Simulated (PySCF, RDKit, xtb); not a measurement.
**Which structure has the formula CH2LiSb?**

Given the formula CH2LiSb and nothing else, which arrangement of the atoms is the most stable in the gas at 400 K, and what are its properties?

The funnel: GFN2-xTB relaxations, single points with a density functional, relaxations at B3LYP-D3(BJ)/def2-SVP, harmonic vibrations (at GFN2-xTB), and a last energy at a higher level. All values are calculated.

2 further runs of the same task are left out: 2 set aside as unsound or not needed.

### Step 1. Candidates

A program enumerates the bonding patterns with one Lewis structure each (two rings at most, one unusual centre or charged pair), with their diastereomers. O–O, O–halogen and N–halogen bonds and N–N–N chains are not drawn. That gives 6 candidates.

```csv
label,SMILES,spin
c256,[LiH-][Sb+]#[CH],singlet
c307,[Li][CH]=[SbH],singlet
c406,[Li-]1[CH]=[SbH+]1,singlet
c482,[Li][C-]=[SbH2+],singlet
c678,[Li][SbH]#[CH],singlet
c779,[Li][Sb]=[CH2],singlet
```

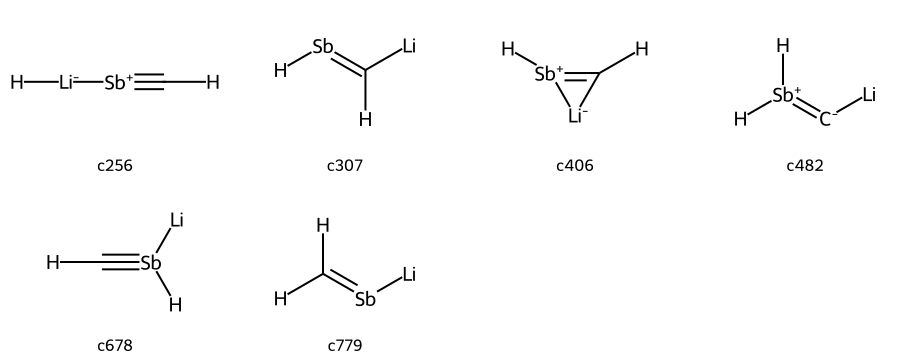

Structural formulas of the candidates.

Candidates are built by distance geometry, with a force field where one applies, in up to four conformers (letters a to d). 6 starts with atoms placed at random are added, to find patterns that the rules miss.

### Step 2. First filter: tight binding

All 12 starts are relaxed the same way. One of them, c307a (enumerated, embedded by distance geometry and UFF), in full:

The input, start.xyz:

```xyz
5
c307a
C     -0.537701     1.008210     1.127669
Li    -0.828483     2.751245     0.079052
Sb     0.903424    -0.201258     0.656822
H     -1.259186     0.737815     1.901789
H      1.146501    -1.667872     1.578305
```

Command:

```sh
xtb start.xyz --gfn 2 --opt
```

Standard output, cut to the lines that bear on the results:

```text
* xtb version 6.7.1
[...]
          :  # basis functions                  20          :
[...]
          :  # electrons                        12          :
[...]
          :  Hamiltonian                  GFN2-xTB          :
[...]
          :  net charge                          0          :
          :  unpaired electrons                  0          :
[...]
   *** convergence criteria satisfied after 15 iterations ***
[...]
   *** GEOMETRY OPTIMIZATION CONVERGED AFTER 12 ITERATIONS ***
[...]
   *** convergence criteria satisfied after 3 iterations ***
[...]
         ::                     SUMMARY                     ::
         :::::::::::::::::::::::::::::::::::::::::::::::::::::
         :: total energy              -5.528340570035 Eh    ::
         :: gradient norm              0.000156601922 Eh/a0 ::
         :: HOMO-LUMO gap              2.116206904628 eV    ::
         ::.................................................::
         :: SCC energy                -5.570353507011 Eh    ::
         :: -> isotropic ES            0.033911959985 Eh    ::
         :: -> anisotropic ES          0.003505831444 Eh    ::
         :: -> anisotropic XC         -0.001552475570 Eh    ::
         :: -> dispersion             -0.002649264775 Eh    ::
         :: repulsion energy           0.042012936976 Eh    ::
         :: add. restraining           0.000000000000 Eh    ::
         :: total charge              -0.000000000000 e     ::
         :::::::::::::::::::::::::::::::::::::::::::::::::::::
[...]
         6        2.0000           -0.2949791              -8.0268 (HOMO)
         7                         -0.2172099              -5.9106 (LUMO)
[...]
          | TOTAL ENERGY               -5.528340570035 Eh   |
          | GRADIENT NORM               0.000156601922 Eh/α |
          | HOMO-LUMO GAP               2.116206904628 eV   |
           -------------------------------------------------
[...]
```

### Step 3. The minima found

12 of the 12 relaxations converged; the search merged 6 into others by its test of bonds and energy. 6 distinct structures remain:

```csv
label,start,SMILES after,spin,energy (kcal/mol),note
c915,random and drawn,[LiH]1[CH][Sb]1 ‡,singlet,0.0,
c779a,drawn and random,[Li][Sb]=[CH2],singlet,10.7,
c256a,drawn,[LiH][Sb][CH] ‡,singlet,12.3,
c304,random,[Li][CH2][Sb] ‡,singlet,12.4,
c307a,drawn,[Li][CH]=[SbH],singlet,31.5,
c482a,drawn,[Li]1[C][SbH2]1 ‡,singlet,90.1,bonds changed
```

‡ marks the bonded skeleton alone, with all bonds drawn single: no Lewis structure was assigned that passes a check against the bond lengths.

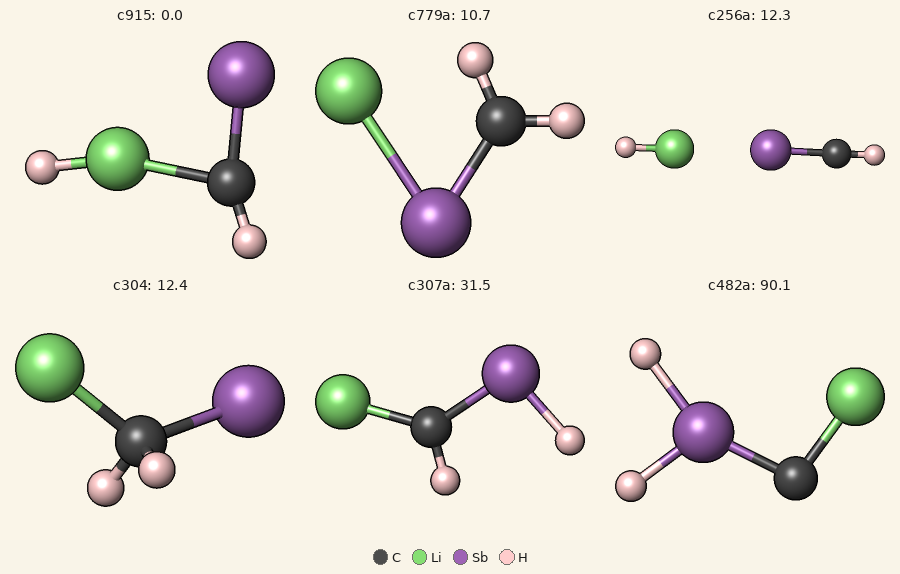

The 6 lowest minima that did not fall apart, with their GFN2-xTB energies in kcal/mol.

### Step 4. Single points on the low minima

A choice of the minima (the low ones first, few conformers of a pattern, up to a cap) and the lowest that fell apart get a single point at r2SCAN-D4/def2-SVP on the tight-binding geometry, and one at HF/STO-3G for comparison. Some singlets are also tried as triplets at the same geometry (label ending in t). The first, c915:

The input, start.xyz:

```xyz
5

C     -0.867271     0.068628    -0.889655
Li     0.892798     0.541243     0.259701
Sb    -1.581331    -0.584544     0.707250
H     -0.869431     0.301033    -1.931217
H      2.182135     0.986140     0.649602
```

The input, calc.py:

```python
from pyscf import gto, dft

mol = gto.M(
    atom='start.xyz',
    ecp={'Sb': 'def2-svp'},
    max_memory=3720,
    basis='def2-svp',
    verbose=3,
)

mf = dft.RKS(mol)
mf.xc = 'r2scan'
mf = mf.density_fit(auxbasis='def2-universal-jkfit')
mf.max_cycle = 100
mf.grids.level = 3
mf.conv_tol = 1e-09
mf.disp = 'd4'
mf.kernel()
if not mf.converged:
    mf = mf.newton().run(mf.mo_coeff, mf.mo_occ)

e_final = mf.e_tot
print(f'total energy: {e_final:.8f} hartree')
```

Command:

```sh
OMP_NUM_THREADS=2 python calc.py
```

Standard output:

```text
converged SCF energy = -286.961866718294
total energy: -286.96186672 hartree
```

It took 6.3 s on 2 threads of Arm Neoverse V1, shared host; peak memory 0.33 GiB.

Relative energies in kcal/mol, each column from its lowest structure that stays in one piece:

```csv
label,SMILES,spin,GFN2-xTB,HF/STO-3G,r2SCAN-D4/def2-SVP
c779a,[Li][Sb]=[CH2],singlet,10.7,0.0,0.0
c304t,[Li][CH2][Sb] ‡,triplet,–,–,4.9
c304,[Li][CH2][Sb] ‡,singlet,12.4,35.3,20.5
c779at,[Li][Sb]=[CH2],triplet,–,–,30.2
c915,[LiH]1[CH][Sb]1 ‡,singlet,0.0,39.5,59.8
c256a,[LiH][Sb][CH] ‡,singlet,12.3,58.2,70.3
c915t,[LiH]1[CH][Sb]1 ‡,triplet,–,–,90.4
```

‡ marks the bonded skeleton alone, with all bonds drawn single: no Lewis structure was assigned that passes a check against the bond lengths.

(Part 1 of 3 ends here.)
